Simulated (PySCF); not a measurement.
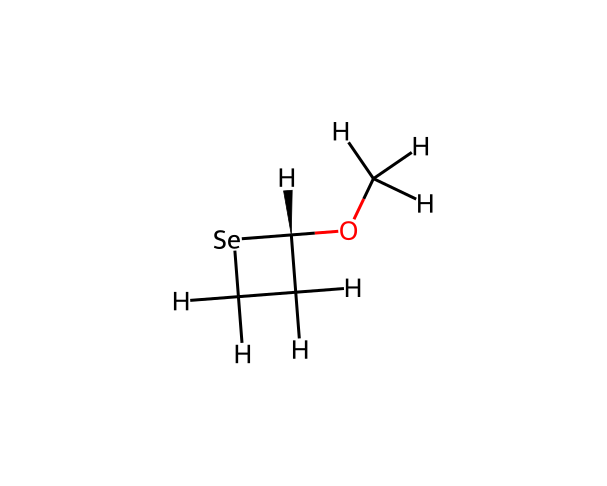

Figure made from data computed with PySCF.

2D structure.

Question: Transcribe the drawing into SMILES.

Answer: CO[C@@H]1CC[Se]1

Question: Give the formula, hydrogens included.

Answer: C4H8OSe.

Question: An optimisation with PBE0-D3(BJ)/def2-SVP gave a structure of which point group?

Answer: C1.

Time and hardware: the PBE0-D3(BJ)/def2-SVP geometry optimisation behind this (14 atoms in its input) took 64 s of wall time on one thread (processor not recorded).
